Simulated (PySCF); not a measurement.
## Atomic calculation for At²⁺

At²⁺, configuration 1s2 2s2 2p6 3s2 3p6 3d10 4s2 4p6 4d10 4f14 5s2 5p6 5d10 6s2 6p3, multiplicity 4. Computed at this level: unrestricted HF, aug-cc-pV5Z-PP with ECP60, scalar-relativistic core potential (PySCF).

## Input file
```python
from pyscf import gto, scf, dft, mp, cc
import basis_set_exchange as bse
txt = bse.get_basis("aug-cc-pV5Z-PP", elements=["At"], fmt="nwchem", header=False)
cut = txt.index("\nECP")
mol = gto.M(atom="At 0 0 0", charge=2, spin=3, symmetry="D2h",
            basis=gto.basis.parse(txt[:cut]),
            ecp={"At": gto.basis.parse_ecp(txt[cut:])})
mf = scf.UHF(mol)
mf.irrep_nelec = {'Ag': (4, 4), 'B1g': (1, 1), 'B2g': (1, 1), 'B3g': (1, 1), 'B1u': (2, 1), 'B2u': (2, 1), 'B3u': (2, 1)}
mf.kernel()
```

The script is an equivalent of what the driver set up; the driver started from orbitals of its own, so the log can be shorter than this script's would be, and it computed the properties (radii, ⟨L²⟩, response) afterwards. It held the occupations shell by shell, which the script's counts by irreducible representation don't always enforce.

Hardware: 2 threads of Arm Neoverse V2, 23 GiB of memory available, shared host.

The run was one of a batch that the task file lists, launched with:
```bash
OMP_NUM_THREADS=2 python <driver script> TASK.json OUT
```

## The program's output (extracts)
```
damping factor = 0
level_shift factor = 0
DIIS = <class 'pyscf.scf.diis.CDIIS'>
diis_start_cycle = 1
diis_space = 10
diis_damp = 0
SCF conv_tol = 1e-09
SCF conv_tol_grad = None
number electrons alpha = 13  beta = 10
cycle= 1 E= -260.420114179905  delta_E= -2.67e-12  |g|= 7.95e-07  |ddm|= 7.83e-06
converged SCF energy = -260.420114179905  <S^2> = 3.7536743  2S+1 = 4.0018367
```

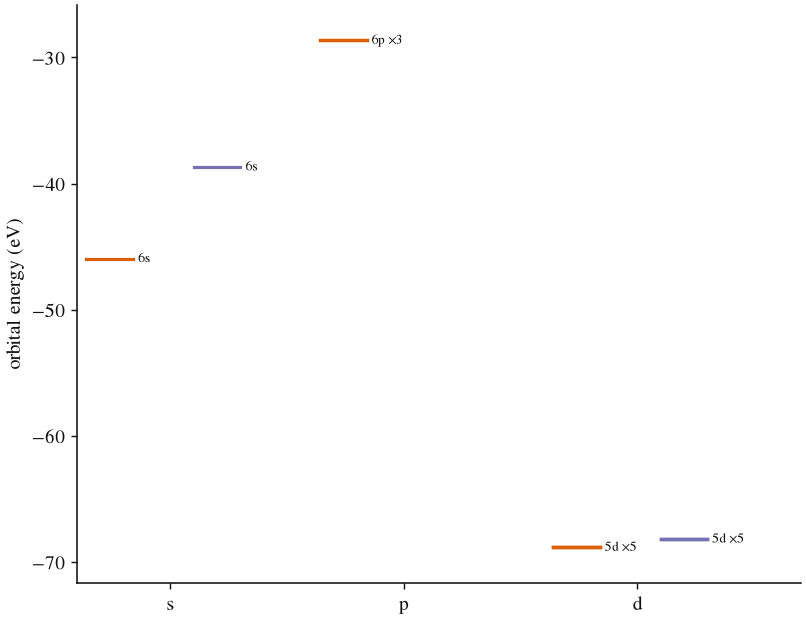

Fig. 1: Orbital energies of the mean field, from the top down to −68.8 eV, by angular momentum, α spin at the left of each column and β at the right; ×n counts the orbitals under one label. The highest filled orbital is 6p α at −28.7 eV, the lowest empty one p β at −16.0 eV.

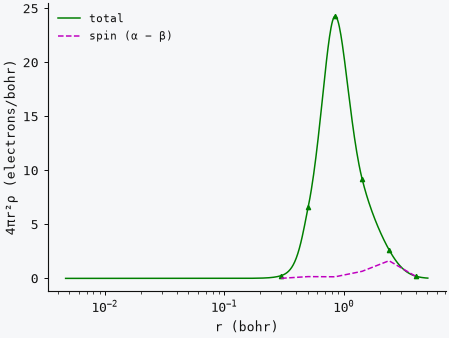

Fig. 2: Spherically averaged radial density 4πr²ρ of the mean field (valence electrons alone, under a core potential) and its spin part; markers are the stored points, which are sparse, and the line is a monotone interpolation between them. The largest stored value is 24.3 electrons/bohr at r = 0.85 bohr. Root-mean-square radii of the shells: 5s 0.851, 5p 0.960, 5d 1.19, 6s 2.04, 6p 2.48 bohr.

## Key numbers

| quantity | value |
| --- | --- |
| outcome | converged |
| total energy (valence electrons, under a core potential) | −260.420114 hartree |
| ⟨S²⟩ | 3.754 |
| SCF iterations | 1 |
| wall time | 2.1 s (CPU time 3.9 s) |
